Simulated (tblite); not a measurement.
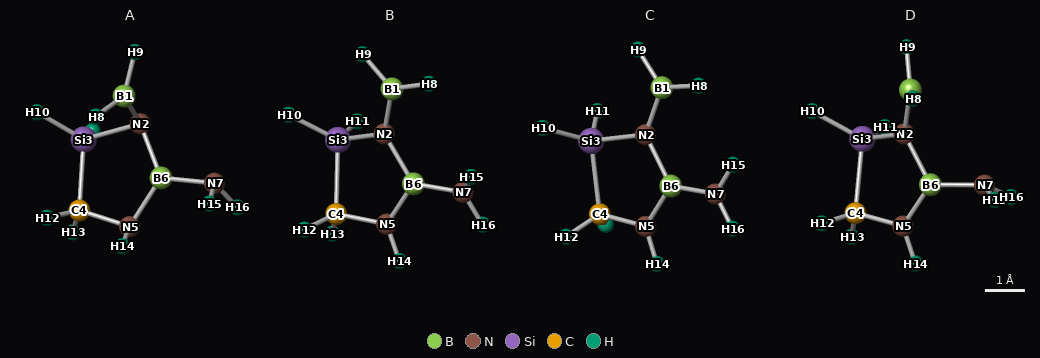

4 geometries from one relaxation of CH₉B₂N₃Si, in shuffled order. The picture is a ball-and-stick view, seen at a tilt.

The calculation used GFN2-xTB geometry optimisation, gas phase in tblite 0.8.0. 

### Put them in the order of the run, from the start to the converged end.

A, D, B, C. They are steps 0, 22, 44, 126, at +62.4 kcal/mol, +21.7 kcal/mol, +6.82 kcal/mol relative to the last. Over 126 geometry steps the energy falls by 62.4 kcal/mol. The largest move after the best rigid fit is that of H8, 2.30 Å. Largest moves by element: H 2.30 Å, N 0.68 Å, B 0.57 Å, Si 0.46 Å, C 0.31 Å. Some distances before and after: B6–N7 1.526 → 1.401 Å, B1–N2 1.521 → 1.399 Å, N7–H16 1.060 → 1.003 Å, Si3–C4 1.860 → 1.911 Å. Among the angles between lasting bonds that change: B6–N5–H14 106.7° → 125.1°, B1–N2–B6 108.8° → 126.1°, B6–N7–H16 107.0° → 123.8°.

Time and hardware: the GFN2-xTB geometry optimisation behind this (16 atoms in its input) took 1.4 s of wall time on one thread of Arm Neoverse N1, with a peak memory of 0.18 GiB. The host was shared with other jobs.
